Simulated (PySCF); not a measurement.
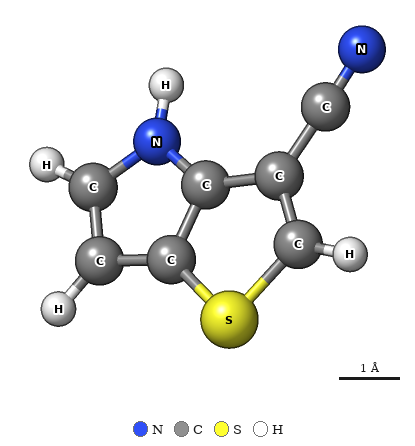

**Figure 1.** The structure as given in the input (ball-and-stick view, seen at a tilt). Bond lengths as drawn: C–C 1.37 to 1.42 Å, C–H 1.07 Å, C–N 1.15 to 1.37 Å, C–S 1.72 to 1.73 Å and H–N 1.01 Å.

## Spin–spin coupling calculation, with input and output: C$_{7}$H$_{4}$N$_{2}$S

The run: spin–spin coupling calculation of C$_{7}$H$_{4}$N$_{2}$S. Method and program: PBE0/3-21G indirect spin-spin coupling, non-relativistic, gas phase (PySCF 2.14.0).

The geometry comes from this level: GFN2-xTB. It belongs to a series of runs on one base structure; here: PBE0/3-21G; aux def2-qzvpp-jkfit.

**The input**
```
{"job": {"kind": "j", "xc": "PBE0", "basis": "3-21G", "scf": {"aux": "def2-qzvpp-jkfit"}}, "charge": 0, "multiplicity": 1}
N      2.274833     2.745065     0.953982
C      1.886545     1.741487     0.554968
C      1.368652     0.528423     0.078024
C      2.119910    -0.489031    -0.454886
S      1.200110    -1.859418    -0.956283
C     -0.263746    -1.085866    -0.451117
C     -1.651986    -1.308192    -0.393618
C     -2.186884    -0.176648     0.165719
N     -1.197594     0.722202     0.451472
C     -0.010372     0.180067     0.078888
H      3.185012    -0.499068    -0.578504
H     -2.183797    -2.178548    -0.717913
H     -3.212282     0.049451     0.381095
H     -1.329081     1.629604     0.866007
```

The first line tells a small driver script what to run in PySCF; the rest is the geometry in Å.

Machine: 1 CPU thread, shared host.

Launched with:
```bash
OMP_NUM_THREADS=1 python <driver script> task.json out
```

**Log**
```
final grid: 133680 points
cycle   1  E = -772.1100286311  dE =  2.006e+00  |g| = 4.398e-01  |ddm| = 5.023e+00
cycle   2  E = -771.9558421436  dE =  1.542e-01  |g| = 9.424e-01  |ddm| = 1.752e+00
cycle   3  E = -772.1616580313  dE = -2.058e-01  |g| = 9.001e-02  |ddm| = 1.151e+00
cycle   4  E = -772.1628906883  dE = -1.233e-03  |g| = 5.995e-02  |ddm| = 1.654e-01
cycle   5  E = -772.1637338484  dE = -8.432e-04  |g| = 1.265e-02  |ddm| = 7.649e-02
cycle   6  E = -772.1637667133  dE = -3.286e-05  |g| = 4.232e-03  |ddm| = 1.929e-02
cycle   7  E = -772.1637717987  dE = -5.085e-06  |g| = 9.543e-04  |ddm| = 7.414e-03
cycle   8  E = -772.1637720455  dE = -2.469e-07  |g| = 3.498e-04  |ddm| = 1.792e-03
cycle   9  E = -772.1637720766  dE = -3.107e-08  |g| = 6.215e-05  |ddm| = 5.064e-04
cycle  10  E = -772.1637720775  dE = -8.574e-10  |g| = 3.259e-05  |ddm| = 1.498e-04
cycle  11  E = -772.1637720775  dE = -3.183e-11  |g| = 3.228e-05  |ddm| = 6.904e-05
cycle  12  E = -772.1637720778  dE = -2.503e-10  |g| = 3.507e-06  |ddm| = 3.981e-05
converged SCF energy = -772.1637720778

Indirect spin-spin couplings (Hz)
  i      j    bonds     total        FC       PSO       DSO        SD
  0 N   10 H    4      0.678     0.503     0.113     0.062         -
  1 C   10 H    3      3.695     3.568     0.010     0.117         -
  1 C   11 H    5      0.233     0.386     0.096    -0.249         -
  1 C   12 H    5     -0.407    -0.287     0.068    -0.189         -
  1 C   13 H    4      0.232     0.093    -0.097     0.236         -
  2 C   10 H    2     -3.600    -2.538    -0.831    -0.231         -
  2 C   11 H    4     -0.359    -0.103     0.089    -0.345         -
  2 C   12 H    4      1.069     1.279     0.121    -0.332         -
  2 C   13 H    3      0.522     0.694    -0.137    -0.035         -
  3 C   10 H    1    135.512   134.409    -0.018     1.121         -
  3 C   11 H    4      0.276     0.546     0.068    -0.338         -
  3 C   12 H    5     -1.406    -1.081     0.004    -0.329         -
  4 S   10 H    2      4.866     5.862    -0.933    -0.063         -
  4 S   11 H    3     -0.276    -0.117    -0.134    -0.025         -
  4 S   12 H    4      0.227     0.303     0.024    -0.099         -
  4 S   13 H    4     -0.332    -0.109    -0.102    -0.121         -
  5 C   10 H    3      3.380     3.781     0.036    -0.437         -
  5 C   11 H    2     -2.997    -2.361    -0.462    -0.174         -
  5 C   12 H    3      7.105     7.473     0.096    -0.463         -
  5 C   13 H    3      4.353     4.813     0.146    -0.606         -
  6 C   10 H    4      1.353     1.655     0.084    -0.385         -
  6 C   11 H    1    123.269   121.583     0.623     1.063         -
  6 C   12 H    2     -0.356     0.780    -0.719    -0.417         -
  6 C   13 H    3      3.173     3.789     0.085    -0.701         -
  7 C   10 H    5     -1.145    -0.785    -0.008    -0.352         -
  7 C   11 H    2      0.478     1.638    -0.791    -0.370         -
  7 C   12 H    1    127.048   125.510     0.463     1.075         -
  7 C   13 H    2      0.951     2.213    -0.660    -0.602         -
  8 N   10 H    4     -0.315    -0.416    -0.045     0.145         -
  8 N   11 H    3     -3.138    -3.336    -0.021     0.219         -
  8 N   12 H    2     -1.659    -2.115     0.343     0.113         -
  8 N   13 H    1    -70.201   -67.936    -1.729    -0.535         -
  9 C   10 H    3      6.907     7.128     0.166    -0.388         -
  9 C   11 H    3      4.175     4.568     0.057    -0.450         -
  9 C   12 H    3      4.251     4.642     0.120    -0.511         -
  9 C   13 H    2      0.694     1.674    -0.560    -0.420         -
 10 H   11 H    5     -1.217    -0.284     0.428    -1.361         -
 10 H   12 H    6      0.314     1.189     0.401    -1.276         -
 10 H   13 H    5     -0.899    -0.061     0.479    -1.317         -
 11 H   12 H    3      2.859     3.578     0.246    -0.965         -
 11 H   13 H    4     -0.317     1.280     0.807    -2.403         -
 12 H   13 H    3      1.874     2.547     0.147    -0.819         -
```

**Summary**

```tsv
quantity	value
outcome	converged
total energy	−772.163772 hartree
HOMO	−6.29 eV
LUMO	−0.99 eV
dipole moment	3.14 D
wall time	16 s
peak memory	0.6 GiB
```

Settings noted for this run: PBE0/3-21G; aux def2-qzvpp-jkfit.

Hardware: one thread of Arm Neoverse N1. The machine was shared with other jobs.
